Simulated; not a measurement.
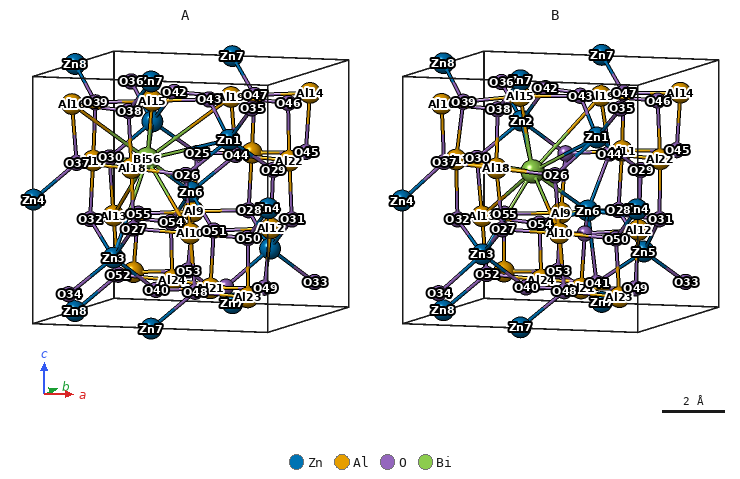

Two geometries of a defect cell of composition Zn₈Al₁₆O₃₁Bi, drawn at one scale. One is the start of a relaxation, the other its converged end. Style: ball-and-stick. Shown: the cell of the calculation (origin shifted), slightly off an axis.

All numbers below come from an electronic-structure code, DFT, PBEsol, PAW, plane waves. Settings: plane-wave cutoff 420 eV; k-point mesh 1 × 1 × 1; mesh shifted by (0.25, 0.25, 0.25); collinear spin; atoms relaxed in a fixed cell; force threshold 0.03 eV/Å; at most 80 steps.

Which geometry has the lower energy?

Structure B is the relaxed one. Over 10 geometry steps the energy falls by 17.429 eV per cell of the calculation. The largest force component goes from 21 to 0.0077 eV/Å. The atom that moves furthest is a Zn atom (1.18 Å along [1 1 −1]). By element the largest moves are Zn 1.18 Å, Bi 0.71 Å, Al 0.24 Å, O 0.15 Å. The lattice vectors keep their values. Near-neighbour distances that change, for instance: O–Zn 3.422 → 2.403 Å, O–Zn 3.408 → 2.412 Å, O–Zn 3.390 → 2.410 Å, Al–Bi 3.315 → 4.057 Å. Among the angles between lasting bonds that change: O–Zn–Bi 111.5° → 76.9°, O–Zn–Bi 110.2° → 76.7°, Zn–O–Al 118.1° → 148.8°. The run took 8.4 s on 1 × NVIDIA GB200 with 8 threads of Arm Neoverse-V2, peak memory 1.9 GiB.

Limits of the set-up: the periodic images lie only 8.1 Å apart, so the values are limited by the cell's size.
